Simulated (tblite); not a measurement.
Run report: Si3H6S3, saddle-point search

System: Si3H6S3, SMILES [SiH2]1S[SiH2]S[SiH2]S1.
Method: GFN2-xTB saddle search (eigenvector following) and harmonic vibrations, gas phase (tblite 0.8.0).

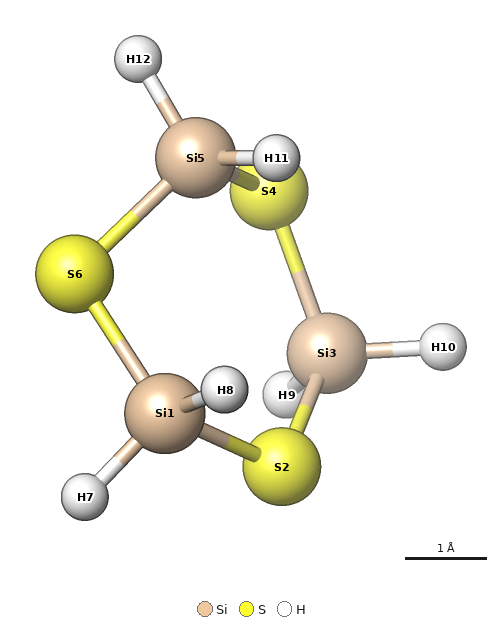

Figure 1. The structure as given in the input (ball-and-stick view, seen at a tilt; atoms are numbered from 1 in the order of the input). Bond lengths as drawn: H–Si 1.44 to 1.45 Å and S–Si 2.14 to 2.16 Å.

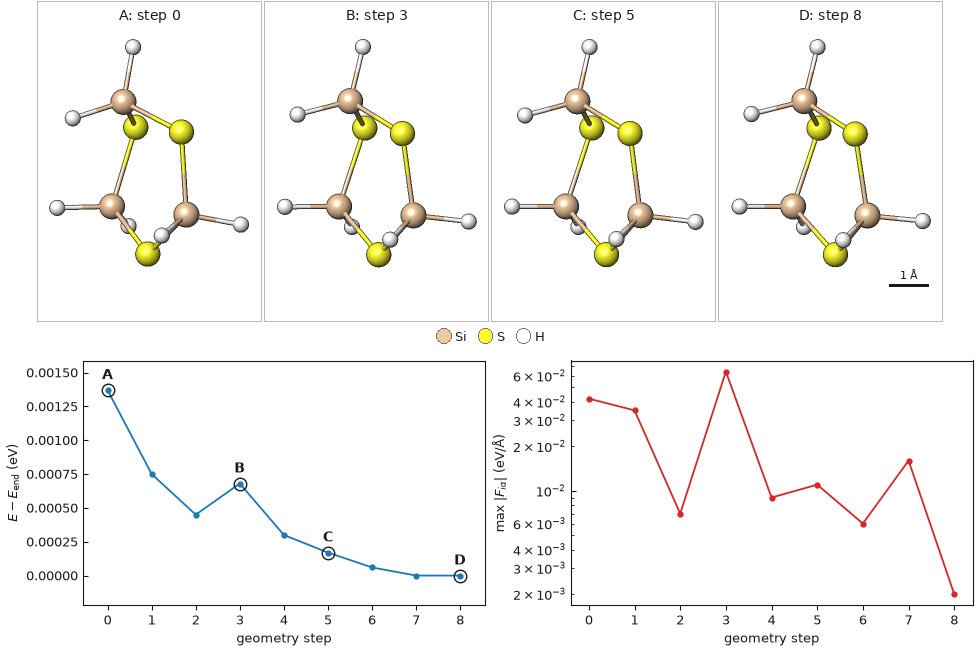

Figure 2. Frames of the saddle-point search (ball-and-stick view, seen at a tilt) above the curves, on which the letters mark them (steps are counted from 0).

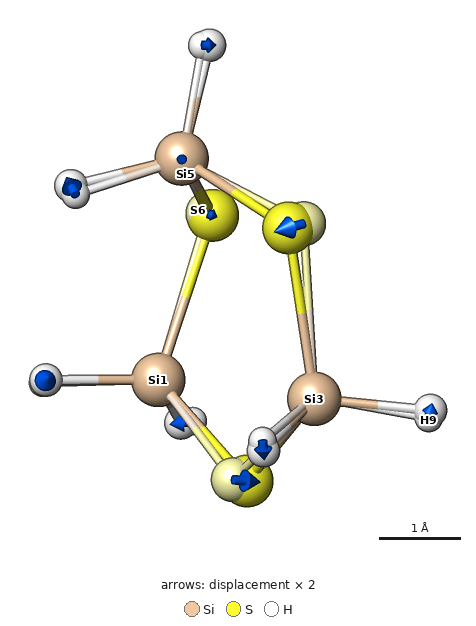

Figure 3. Start (faint) and end (solid) with the displacements as blue arrows, magnified 2 times (ball-and-stick view, seen at a tilt). The two geometries are laid on each other by the best rigid fit. The atom that moves furthest after the best rigid fit is S4 (0.22 Å). Largest moves by element: S 0.22 Å, H 0.18 Å, Si 0.04 Å. Among the angles that change: Si3–S4–Si5 110.9° → 113.1°. The energy falls by 0.001 eV in 8 geometry steps. The largest force component goes from 0.042 to 0.002 eV/Å. (Atoms are counted from 1 in the order of the input.)

The input and output of the run follow.

**The input**
```
{"job": {"xc": "GFN2-xTB", "basis": "xTB", "kind": "saddle"}, "charge": 0, "multiplicity": 1}
Si    -1.399143    -1.304758    -0.667248
S     -1.848689     0.795059    -0.530695
Si    -0.392844     2.031159     0.474640
S      1.491384     1.195888     1.105539
Si     1.794118    -0.744328     0.245164
S      0.126915    -2.033796     0.650934
H     -2.588227    -2.007621    -0.236282
H     -0.957610    -1.523092    -2.033800
H     -1.013614     2.481683     1.704449
H     -0.077016     3.043798    -0.516346
H      1.975056    -0.626026    -1.192468
H      2.889671    -1.307965     0.996114
```

The first line tells a small driver script what to run in tblite; the rest is the geometry in Å.

Command:
```bash
OMP_NUM_THREADS=1 python <driver script> task.json out
```

**Output**
```
step      E/eV     max force
  0    -493.86921   0.0545
  1    -493.86983   0.0439
  2    -493.87013   0.0095
  3    -493.86990   0.0976
  4    -493.87028   0.0110
  5    -493.87041   0.0150
  6    -493.87052   0.0073
  7    -493.87058   0.0238
  8    -493.87058   0.0024
lowest wavenumbers (cm-1): -64.8 13.4 104.4 138.8 142.0 224.4
```

**Trajectory as extended XYZ (Å, eV, eV/Å), 9 frames, from step=0 to step=8**
```
12
Properties=species:S:1:pos:R:3:forces:R:3 step=0 energy=-493.86921
Si   -1.3991   -1.3048   -0.6672   -0.0420  -0.0110   0.0330
S    -1.8487    0.7951   -0.5307    0.0000  -0.0020   0.0120
Si   -0.3928    2.0312    0.4746   -0.0040   0.0020  -0.0180
S     1.4914    1.1959    1.1055    0.0100   0.0130  -0.0080
Si    1.7941   -0.7443    0.2452    0.0100  -0.0220   0.0230
S     0.1269   -2.0338    0.6509    0.0130  -0.0100   0.0020
H    -2.5882   -2.0076   -0.2363    0.0160   0.0290  -0.0170
H    -0.9576   -1.5231   -2.0338    0.0090  -0.0110  -0.0270
H    -1.0136    2.4817    1.7044   -0.0110  -0.0070   0.0020
H    -0.0770    3.0438   -0.5163    0.0060   0.0070   0.0070
H     1.9751   -0.6260   -1.1925   -0.0080   0.0070  -0.0060
H     2.8897   -1.3080    0.9961    0.0000   0.0070  -0.0020
12
Properties=species:S:1:pos:R:3:forces:R:3 step=1 energy=-493.86983
Si   -1.3912   -1.2945   -0.6687   -0.0270   0.0100  -0.0140
S    -1.9012    0.7855   -0.4500    0.0350  -0.0230   0.0090
Si   -0.3998    2.0362    0.4712   -0.0020  -0.0080   0.0020
S     1.5221    1.2228    1.0222   -0.0240  -0.0250  -0.0270
Si    1.7913   -0.7630    0.2503    0.0010   0.0250   0.0030
S     0.1085   -2.0240    0.6819    0.0020   0.0070  -0.0070
H    -2.5854   -2.0265   -0.3071    0.0330   0.0210  -0.0130
H    -0.8938   -1.4641   -2.0270   -0.0150   0.0060   0.0350
H    -0.9785    2.4815    1.7246    0.0070  -0.0050  -0.0150
H    -0.1262    3.0517   -0.5303   -0.0030  -0.0100   0.0100
H     1.9753   -0.6959   -1.1920   -0.0030  -0.0010   0.0190
H     2.8791   -1.3096    1.0249   -0.0040   0.0030  -0.0030
12
Properties=species:S:1:pos:R:3:forces:R:3 step=2 energy=-493.87013
Si   -1.3922   -1.2933   -0.6688   -0.0030   0.0070  -0.0020
S    -1.9046    0.7828   -0.4397    0.0070  -0.0040   0.0050
Si   -0.4007    2.0356    0.4704   -0.0070  -0.0020  -0.0020
S     1.5174    1.2193    1.0218    0.0030   0.0020   0.0000
Si    1.7930   -0.7634    0.2510    0.0030  -0.0010   0.0010
S     0.1117   -2.0286    0.6732   -0.0010  -0.0020   0.0020
H    -2.5831   -2.0270   -0.3076   -0.0010   0.0000  -0.0010
H    -0.9008   -1.4561   -2.0281    0.0010   0.0010   0.0010
H    -0.9753    2.4885    1.7220    0.0000  -0.0010  -0.0020
H    -0.1269    3.0457   -0.5356    0.0000  -0.0010   0.0000
H     1.9835   -0.6955   -1.1894    0.0000   0.0000   0.0000
H     2.8779   -1.3080    1.0308   -0.0020   0.0010  -0.0020
12
Properties=species:S:1:pos:R:3:forces:R:3 step=3 energy=-493.86990
Si   -1.3911   -1.2822   -0.6718    0.0030  -0.0080   0.0010
S    -1.9169    0.7877   -0.4334   -0.0090  -0.0010  -0.0080
Si   -0.4103    2.0392    0.4703    0.0610   0.0220   0.0320
S     1.5489    1.2485    0.9315   -0.0640  -0.0490  -0.0550
Si    1.7994   -0.7764    0.2503    0.0230   0.0510  -0.0020
S     0.0975   -2.0087    0.6919    0.0050   0.0120  -0.0040
H    -2.5821   -2.0252   -0.3305    0.0000   0.0010  -0.0010
H    -0.8819   -1.4354   -2.0256    0.0040  -0.0030   0.0020
H    -0.9560    2.4467    1.7530    0.0190  -0.0140  -0.0380
H    -0.1866    3.0824   -0.5166    0.0000  -0.0290   0.0350
H     2.0165   -0.7692   -1.1912   -0.0140   0.0030   0.0630
H     2.8626   -1.3074    1.0722   -0.0270   0.0160  -0.0260
12
Properties=species:S:1:pos:R:3:forces:R:3 step=4 energy=-493.87028
Si   -1.3904   -1.2887   -0.6694   -0.0040   0.0010  -0.0030
S    -1.9110    0.7840   -0.4342    0.0050  -0.0020   0.0010
Si   -0.4037    2.0365    0.4702   -0.0090  -0.0060  -0.0020
S     1.5284    1.2295    0.9847    0.0090   0.0060   0.0020
Si    1.7931   -0.7684    0.2509   -0.0050  -0.0040   0.0030
S     0.1043   -2.0194    0.6856   -0.0010  -0.0010   0.0000
H    -2.5821   -2.0279   -0.3217    0.0040   0.0030  -0.0020
H    -0.8855   -1.4459   -2.0247   -0.0020   0.0010   0.0050
H    -0.9656    2.4728    1.7333   -0.0030   0.0010   0.0050
H    -0.1486    3.0585   -0.5279    0.0010   0.0050  -0.0050
H     1.9888   -0.7246   -1.1894    0.0010   0.0000  -0.0080
H     2.8722   -1.3064    1.0427    0.0040  -0.0030   0.0040
12
Properties=species:S:1:pos:R:3:forces:R:3 step=5 energy=-493.87041
Si   -1.3886   -1.2839   -0.6708   -0.0080   0.0020  -0.0040
S    -1.9262    0.7816   -0.4110    0.0100  -0.0070   0.0010
Si   -0.4074    2.0375    0.4700    0.0010  -0.0010   0.0010
S     1.5398    1.2402    0.9479   -0.0090  -0.0090  -0.0080
Si    1.7932   -0.7743    0.2522    0.0010   0.0090  -0.0020
S     0.0974   -2.0136    0.6942    0.0000   0.0030  -0.0020
H    -2.5793   -2.0343   -0.3432    0.0110   0.0070  -0.0030
H    -0.8691   -1.4247   -2.0229   -0.0040   0.0020   0.0110
H    -0.9514    2.4685    1.7434    0.0020  -0.0030  -0.0040
H    -0.1707    3.0631   -0.5297   -0.0020  -0.0020   0.0040
H     1.9969   -0.7538   -1.1883   -0.0010  -0.0010   0.0070
H     2.8654   -1.3064    1.0581   -0.0010   0.0010   0.0000
12
Properties=species:S:1:pos:R:3:forces:R:3 step=6 energy=-493.87052
Si   -1.3869   -1.2779   -0.6716   -0.0040   0.0020  -0.0030
S    -1.9456    0.7763   -0.3765    0.0060  -0.0040   0.0010
Si   -0.4114    2.0379    0.4686   -0.0020  -0.0010   0.0010
S     1.5443    1.2449    0.9170   -0.0030  -0.0030  -0.0030
Si    1.7938   -0.7807    0.2535    0.0020   0.0030   0.0000
S     0.0933   -2.0123    0.6972    0.0000   0.0000   0.0000
H    -2.5740   -2.0421   -0.3663    0.0040   0.0030  -0.0020
H    -0.8543   -1.3940   -2.0206   -0.0020   0.0010   0.0050
H    -0.9347    2.4741    1.7488    0.0020  -0.0010  -0.0030
H    -0.1909    3.0596   -0.5387   -0.0010  -0.0020   0.0020
H     2.0076   -0.7802   -1.1856    0.0000   0.0000   0.0040
H     2.8588   -1.3054    1.0740   -0.0020   0.0010  -0.0010
12
Properties=species:S:1:pos:R:3:forces:R:3 step=7 energy=-493.87058
Si   -1.3847   -1.2696   -0.6731   -0.0100   0.0040  -0.0060
S    -1.9682    0.7714   -0.3386    0.0130  -0.0080   0.0010
Si   -0.4172    2.0385    0.4674    0.0040  -0.0010   0.0050
S     1.5551    1.2557    0.8643   -0.0150  -0.0140  -0.0120
Si    1.7950   -0.7896    0.2552    0.0070   0.0130  -0.0010
S     0.0856   -2.0067    0.7048    0.0010   0.0020  -0.0020
H    -2.5683   -2.0501   -0.3962    0.0110   0.0080  -0.0030
H    -0.8340   -1.3578   -2.0174   -0.0060   0.0020   0.0120
H    -0.9122    2.4709    1.7605    0.0040  -0.0030  -0.0100
H    -0.2232    3.0626   -0.5433   -0.0010  -0.0060   0.0060
H     2.0236   -0.8224   -1.1819   -0.0020   0.0010   0.0160
H     2.8485   -1.3030    1.0983   -0.0070   0.0040  -0.0060
12
Properties=species:S:1:pos:R:3:forces:R:3 step=8 energy=-493.87058
Si   -1.3861   -1.2745   -0.6722   -0.0010   0.0000  -0.0010
S    -1.9544    0.7740   -0.3606    0.0010  -0.0010   0.0010
Si   -0.4138    2.0380    0.4681    0.0000   0.0000   0.0000
S     1.5481    1.2488    0.8960   -0.0010  -0.0010  -0.0020
Si    1.7944   -0.7842    0.2543    0.0010   0.0010   0.0000
S     0.0905   -2.0106    0.6994    0.0000   0.0000   0.0000
H    -2.5716   -2.0450   -0.3782    0.0010   0.0010  -0.0010
H    -0.8469   -1.3790   -2.0193    0.0000   0.0010   0.0010
H    -0.9256    2.4733    1.7530    0.0010   0.0000  -0.0010
H    -0.2036    3.0601   -0.5408    0.0000  -0.0010   0.0010
H     2.0145   -0.7967   -1.1837    0.0000   0.0000   0.0010
H     2.8546   -1.3042    1.0840   -0.0010   0.0000   0.0000
```

**Summary**

- outcome: converged
- total energy: −493.8706 eV
- point group: C1
- hardware: 1 CPU thread, shared host
- wall time: 4.2 s
- peak memory: 0.19 GiB

Hardware: one thread of Arm Neoverse V1. The machine was shared with other jobs.
